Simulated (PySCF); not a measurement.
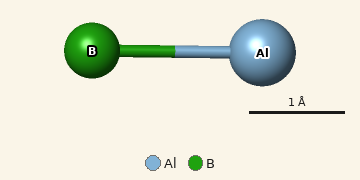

*The structure (ball-and-stick view, seen at a tilt). Sticks mark near contacts.*

Bond lengths as drawn: Al–B 1.81 Å.

# Single-point calculation, with input and output: AlB

- system: AlB, multiplicity 3
- method: UHF/jorge-dzp-dkh, tda (PySCF 2.14.0)

### Input
```python
from pyscf import gto, scf, tdscf

mol = gto.M(
    atom='Al 0 0 0; B 0 0 1.809',
    basis='jorge-dzp-dkh',
    charge=0,
    spin=2,
    verbose=4,
)
mf = scf.UHF(mol)
mf = mf.sfx2c1e()
mf = mf.density_fit(auxbasis='def2-universal-jkfit')
mf.kernel()
td = tdscf.TDA(mf)
td.nstates = 3
td.kernel()
td.analyze()
mf.dip_moment()
print('orbital energies (hartree):', [e[max(0, n-3):n+3].round(4) for e, n in zip(mf.mo_energy, mol.nelec)])
```

Command:
```bash
OMP_NUM_THREADS=1 python input.py
```

### What the program printed
```
PySCF version 2.14.0

[INPUT] verbose = 4
[INPUT] num. atoms = 2
[INPUT] num. electrons = 18
[INPUT] charge = 0
[INPUT] spin (= nelec alpha-beta = 2S) = 2
[INPUT] symmetry False subgroup None
[INPUT] Mole.unit = angstrom
[INPUT] Symbol           X                Y                Z      unit          X                Y                Z       unit  Magmom
[INPUT]  1 Al     0.000000000000   0.000000000000   0.000000000000 AA    0.000000000000   0.000000000000   0.000000000000 Bohr   0.0
[INPUT]  2 B      0.000000000000   0.000000000000   1.809000000000 AA    0.000000000000   0.000000000000   3.418514559338 Bohr   0.0

nuclear repulsion = 19.0141065283582
number of shells = 19
number of NR pGTOs = 73
number of NR cGTOs = 39
basis = jorge-dzp-dkh
ecp = {}

******** <class 'pyscf.df.df_jk.DFsfX2C1eUHF'> ********
method = DFsfX2C1eUHF
initial guess = minao
damping factor = 0
level_shift factor = 0
DIIS = <class 'pyscf.scf.diis.CDIIS'>
diis_start_cycle = 1
diis_space = 8
diis_damp = 0
SCF conv_tol = 1e-09
SCF conv_tol_grad = None
SCF max_cycles = 50
direct_scf = False
number electrons alpha = 10  beta = 8

******** <class 'pyscf.x2c.sfx2c1e.SpinFreeX2CHelper'> ********
approx = 1e
xuncontract = 1
Set gradient conv threshold to 3.16228e-05
******** <class 'pyscf.df.df.DF'> ********
auxbasis = def2-universal-jkfit
init E= -266.984887636092
  alpha nocc = 10  HOMO = -0.0803780916449069  LUMO = -0.0275552973464591
  beta  nocc = 8  HOMO = -0.258505059483923  LUMO = -0.0803780916504305

WARN: HOMO -0.0803780916449069 >= LUMO -0.0803780916504305

cycle= 1 E= -266.814989284029  delta_E= 0.17  |g|= 0.121  |ddm|= 0.925
  alpha nocc = 10  HOMO = -0.333293413314529  LUMO = -0.00579044374579182
  beta  nocc = 8  HOMO = -0.322757644130057  LUMO = -0.0270870177439183
  HOMO = -0.32275764413  LUMO = -0.0270870177439  gap/eV = 8.04561
cycle= 2 E= -266.838025446386  delta_E= -0.023  |g|= 0.0599  |ddm|= 0.268
  alpha nocc = 10  HOMO = -0.308958500480925  LUMO = 0.02237918169908
  beta  nocc = 8  HOMO = -0.301683520817171  LUMO = 0.00330110291391971
  HOMO = -0.301683520817  LUMO = 0.00330110291392  gap/eV = 8.29905
cycle= 3 E= -266.843703955915  delta_E= -0.00568  |g|= 0.0309  |ddm|= 0.133
  alpha nocc = 10  HOMO = -0.317703683500008  LUMO = 0.0283136386033592
  beta  nocc = 8  HOMO = -0.296632398768651  LUMO = 0.00701211799705955
  HOMO = -0.296632398769  LUMO = 0.00701211799706  gap/eV = 8.26259
cycle= 4 E= -266.84760412771  delta_E= -0.0039  |g|= 0.0219  |ddm|= 0.103
  alpha nocc = 10  HOMO = -0.323072385863931  LUMO = 0.0268473308104437
  beta  nocc = 8  HOMO = -0.299013485670855  LUMO = 0.0132434854006119
  HOMO = -0.299013485671  LUMO = 0.0132434854006  gap/eV = 8.49694
cycle= 5 E= -266.850582369143  delta_E= -0.00298  |g|= 0.0202  |ddm|= 0.0893
  alpha nocc = 10  HOMO = -0.324849917267039  LUMO = 0.0264312848684141
  beta  nocc = 8  HOMO = -0.300226653591281  LUMO = 0.017730521401149
  HOMO = -0.300226653591  LUMO = 0.0177305214011  gap/eV = 8.65206
cycle= 6 E= -266.852577249169  delta_E= -0.00199  |g|= 0.0211  |ddm|= 0.0573
  alpha nocc = 10  HOMO = -0.32563919735487  LUMO = 0.0260949447264148
  beta  nocc = 8  HOMO = -0.30055039351587  LUMO = 0.0150593186944442
  HOMO = -0.300550393516  LUMO = 0.0150593186944  gap/eV = 8.58818
cycle= 7 E= -266.851106498719  delta_E= 0.00147  |g|= 0.0192  |ddm|= 0.0456
  alpha nocc = 10  HOMO = -0.328967041782286  LUMO = 0.0262753319660406
  beta  nocc = 8  HOMO = -0.304083604230641  LUMO = 0.0117587940485256
  HOMO = -0.304083604231  LUMO = 0.0117587940485  gap/eV = 8.59451
cycle= 8 E= -266.847015594239  delta_E= 0.00409  |g|= 0.00971  |ddm|= 0.255
  alpha nocc = 10  HOMO = -0.326154029613032  LUMO = 0.0267221228243635
  beta  nocc = 8  HOMO = -0.300403204701752  LUMO = 0.00747460918065948
  HOMO = -0.300403204702  LUMO = 0.00747460918066  gap/eV = 8.37778
cycle= 9 E= -266.846924274278  delta_E= 9.13e-05  |g|= 0.00492  |ddm|= 0.0513
  alpha nocc = 10  HOMO = -0.32434805971519  LUMO = 0.0266404450227352
  beta  nocc = 8  HOMO = -0.296870701197129  LUMO = 0.00327915378144819
  HOMO = -0.296870701197  LUMO = 0.00327915378145  gap/eV = 8.16749
cycle= 10 E= -266.846971454492  delta_E= -4.72e-05  |g|= 0.00202  |ddm|= 0.045
  alpha nocc = 10  HOMO = -0.324654054840014  LUMO = 0.0264467748497824
  beta  nocc = 8  HOMO = -0.296964538961369  LUMO = 0.00380699392211922
  HOMO = -0.296964538961  LUMO = 0.00380699392212  gap/eV = 8.18441
cycle= 11 E= -266.846978067708  delta_E= -6.61e-06  |g|= 0.0012  |ddm|= 0.00859
  alpha nocc = 10  HOMO = -0.325010358040115  LUMO = 0.0264091794738299
  beta  nocc = 8  HOMO = -0.297119407674266  LUMO = 0.00460761915861458
  HOMO = -0.297119407674  LUMO = 0.00460761915861  gap/eV = 8.21041
cycle= 12 E= -266.846983937169  delta_E= -5.87e-06  |g|= 0.000302  |ddm|= 0.0072
  alpha nocc = 10  HOMO = -0.324898503732363  LUMO = 0.0264085809579911
  beta  nocc = 8  HOMO = -0.296988876769682  LUMO = 0.00443029542537472
  HOMO = -0.29698887677  LUMO = 0.00443029542537  gap/eV = 8.20203
cycle= 13 E= -266.846984253398  delta_E= -3.16e-07  |g|= 0.000136  |ddm|= 0.00331
  alpha nocc = 10  HOMO = -0.324854006057841  LUMO = 0.0264188655563945
  beta  nocc = 8  HOMO = -0.296810163359815  LUMO = 0.00429550353052725
  HOMO = -0.29681016336  LUMO = 0.00429550353053  gap/eV = 8.19350
cycle= 14 E= -266.84698419074  delta_E= 6.27e-08  |g|= 5.39e-05  |ddm|= 0.00114
  alpha nocc = 10  HOMO = -0.324891243535464  LUMO = 0.0264123759381155
  beta  nocc = 8  HOMO = -0.296813644961148  LUMO = 0.00432188741110069
  HOMO = -0.296813644961  LUMO = 0.0043218874111  gap/eV = 8.19432
cycle= 15 E= -266.846984184112  delta_E= 6.63e-09  |g|= 1.06e-05  |ddm|= 0.000654
  alpha nocc = 10  HOMO = -0.324891318517249  LUMO = 0.0264150599677437
  beta  nocc = 8  HOMO = -0.296809517356238  LUMO = 0.00432362459117076
  HOMO = -0.296809517356  LUMO = 0.00432362459117  gap/eV = 8.19425
cycle= 16 E= -266.846984184406  delta_E= -2.94e-10  |g|= 3.07e-06  |ddm|= 7.42e-05
  alpha nocc = 10  HOMO = -0.324891235449075  LUMO = 0.026414888026919
  beta  nocc = 8  HOMO = -0.296808808045313  LUMO = 0.00432305149961831
  HOMO = -0.296808808045  LUMO = 0.00432305149962  gap/eV = 8.19422
```

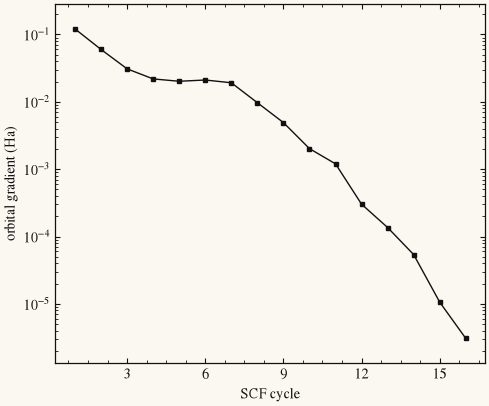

*Convergence of the self-consistent field: orbital gradient against the SCF cycle.*

The residual falls almost steadily, with no more than small rises.

```
Extra cycle  E= -266.84698418443  delta_E= -2.41e-11  |g|= 2.14e-06  |ddm|= 1.09e-05
converged SCF energy = -266.84698418443  <S^2> = 2.072277  2S+1 = 3.0478038

******** <class 'pyscf.tdscf.uhf.TDA'> for <class 'pyscf.df.df_jk.DFsfX2C1eUHF'> ********
nstates = 3
deg_eia_thresh = 1.000e-03
wfnsym = None
conv_tol = 1e-05
eigh lindep = 1e-12
eigh level_shift = 0
eigh max_cycle = 100

Excitation energies (eV)
[0.62744599 0.62744599 0.92862094]

** Excitation energies and oscillator strengths **
Excited State   1:      0.62745 eV   1976.01 nm  f=0.0022
       9a ->   11a      0.95841
       9a ->   18a     -0.20313
       8b ->   11b      0.10787
Excited State   2:      0.62745 eV   1976.01 nm  f=0.0022
      10a ->   11a      0.95841
      10a ->   18a     -0.20313
       8b ->   10b      0.10787
Excited State   3:      0.92862 eV   1335.14 nm  f=0.0095
       7a ->   11a      0.10409
       8a ->   11a     -0.48028
       9a ->   12a     -0.11201
      10a ->   13a     -0.11201
       7b ->    9b     -0.12203
       8b ->    9b      0.81879
       8b ->   16b     -0.11408

** Transition electric dipole moments (AU) **
state          X           Y           Z        Dip. S.      Osc.
  1         0.1103      0.3633      0.0000      0.1441      0.0022
  2         0.3633     -0.1103     -0.0000      0.1441      0.0022
  3        -0.0000      0.0000     -0.6458      0.4171      0.0095

** Transition velocity dipole moments (imaginary part, AU) **
state          X           Y           Z        Dip. S.      Osc.
  1         0.0084      0.0275     -0.0000      0.0008      0.0240
  2         0.0275     -0.0084      0.0000      0.0008      0.0240
  3        -0.0000      0.0000      0.0245      0.0006      0.0117

** Transition magnetic dipole moments (imaginary part, AU) **
state          X           Y           Z
  1        -0.6335      0.1923     -0.0000
  2         0.1923      0.6335     -0.0000
  3        -0.0000     -0.0000     -0.0000
Dipole moment(X, Y, Z, Debye): -0.00000,  0.00000, -0.98761
orbital energies (hartree): [array([-0.3345, -0.3249, -0.3249,  0.0085,  0.0669,  0.0669]), array([-3.2143, -0.5334, -0.2968,  0.0043,  0.0264,  0.0264])]
```

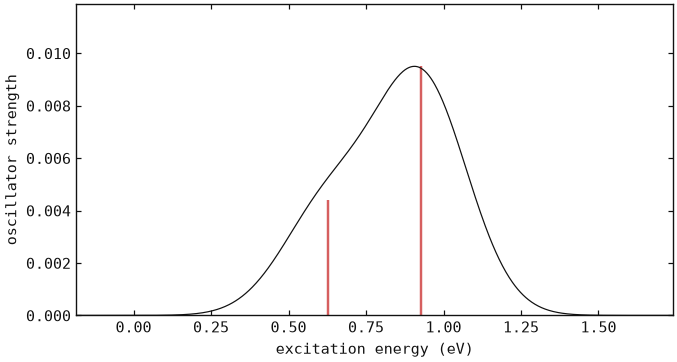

*Computed excitations as sticks (degenerate states added up, dark ones marked on the axis), with a Gaussian envelope of 0.35 eV full width at half maximum, scaled to the tallest.*

Of the 3 states the lowest lies at 0.63 eV (f = 0.002); the strongest line is at 0.93 eV, or 1335 nm (f = 0.009).

### Key numbers

| quantity | value |
| --- | --- |
| outcome | converged |
| SCF energy | −266.846984 hartree |
| ⟨S²⟩ | 2.072 |
| dipole moment | 0.99 D |
| hardware | 1 CPU thread, shared host |
| wall time | 1.6 s |

Hardware: one thread of Intel Xeon Platinum 8488C. The machine was shared with other jobs.
